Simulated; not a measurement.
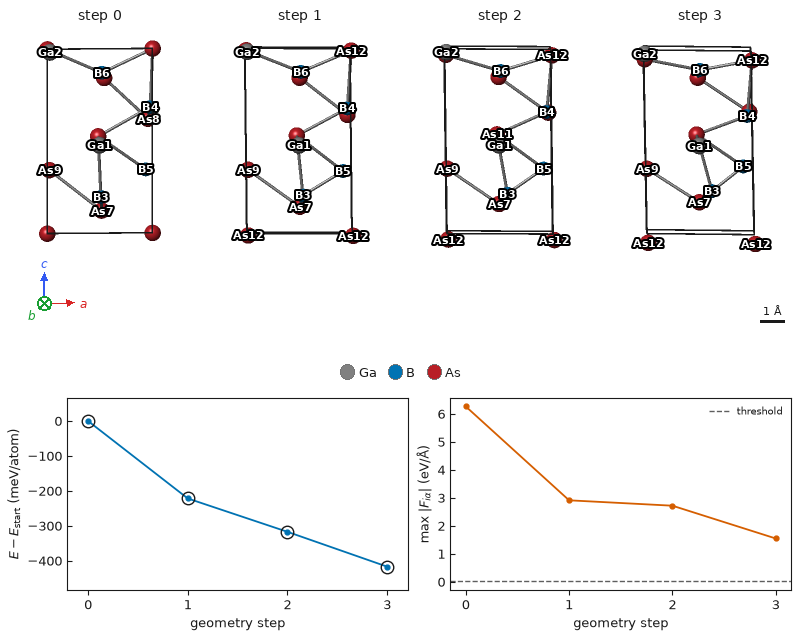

Frames of a relaxation of crystalline GaB2As3 (a generated structure, set up in P1) (coarse preliminary run), marked on the history of the run. The picture is a ball-and-stick view of the cell of the calculation, seen along the b axis.

These are results of DFT PBE, scalar-relativistic, plane waves, PAW, not measurements.

Input file:
```yaml
crystal:
  lattice:
    - [-2.2293677341, 3.8969104296, -0.0119405815]
    - [0.026050009, -0.0030673723, 5.7993434561]
    - [6.7872903854, 3.9541761766, 0.0277308411]
  atoms:
    - { symbol: Ga, position: [0.4975221295, 0.0789815862, 0.4760265581] }
    - { symbol: Ga, position: [0.0264776227, 0.0167875773, -0.0176936231] }
    - { symbol: B, position: [0.5112449756, 0.5802672643, 0.1962778796] }
    - { symbol: B, position: [-0.0212408546, 0.492213615, 0.6819621817] }
    - { symbol: B, position: [-0.0629556489, 0.5483766319, 0.3438676748] }
    - { symbol: B, position: [0.5200725046, 0.4993437174, 0.8699588579] }
    - { symbol: As, position: [0.5179081172, 0.863438651, 0.1221999863] }
    - { symbol: As, position: [-0.0409785797, 0.8981702065, 0.6182980475] }
    - { symbol: As, position: [0.0226011023, 0.9030374273, 0.3438266969] }
    - { symbol: As, position: [0.5418452585, 0.8957038316, 0.8413069937] }
    - { symbol: As, position: [0.4849662939, 0.4666593361, 0.525073983] }
    - { symbol: As, position: [1.002537079, 0.4462235958, 0.9988947637] }
basis:
  ecutwfc: 420
kpoints:
  mp_grid: { grid: [6, 4, 4] }
hamiltonian:
  xc: pbe
scf:
  occupations: { method: gaussian, width: 0.2 }
  lower_state_search: "off"
output:
  forces: true
  stress: true
  eigenvalues: true
relax:
  adjacent_minimum: "off"
  f_tol: 0.025
  max_steps: 60
  cell: { stress_tol: 0.25 }
```

Run as
```bash
dft run input.yaml --threads 1 --pin off --max-ram 2560MiB --backend cpu --events-out ev --progress --plain --runs-dir out
```

### What happens along the run?

The run was cut off at its time limit before the relaxation converged, so the last structure is only a point on the way. The atom that moves furthest relative to the cell is B3 (0.54 Å along [3 −1 1]). Largest moves by element: B 0.54 Å, As 0.46 Å, Ga 0.12 Å. The volume changes by +2.6 %, with a 4.490 → 4.575 Å (+1.9 %), b 5.799 → 5.871 Å (+1.2 %), c 7.855 → 7.832 Å (−0.3 %), α 89.6° → 86.3°, β 89.5° → 91.7°, γ 90.3° → 90.8°. Near-neighbour distances that change, for instance: As8–As12 3.968 → 3.309 Å, B5–As12 2.792 → 3.425 Å, B3–B5 2.251 → 1.698 Å, B4–B5 2.682 → 2.163 Å. New bonds form, among them: B3–B5 (2.25 → 1.70 Å). Among the angles between lasting bonds that change: Ga2–As8–B4 91.6° → 114.1°, As12–B6–As12 129.6° → 150.2°, B6–As12–B6 129.6° → 150.2°. The space group stays P1 (No. 1). After 3 geometry steps the energy has fallen by 417 meV per atom. The largest force component goes from 6.3 to 1.6 eV/Å. Pressure: 6.84 GPa at the start and 0.89 GPa at the end. The run took 6.5 min on 1 thread of Arm Neoverse V2 (shared host), peak memory 0.81 GiB. From step 0 to 1: B3 moves most (0.19 Å), volume +0.4 %, energy −222 meV per atom. From step 1 to 2: As12 moves most (0.20 Å), volume +1.1 %, energy −95.5 meV per atom. From step 2 to 3: B3 moves most (0.20 Å), volume +1.1 %, energy −99.7 meV per atom.
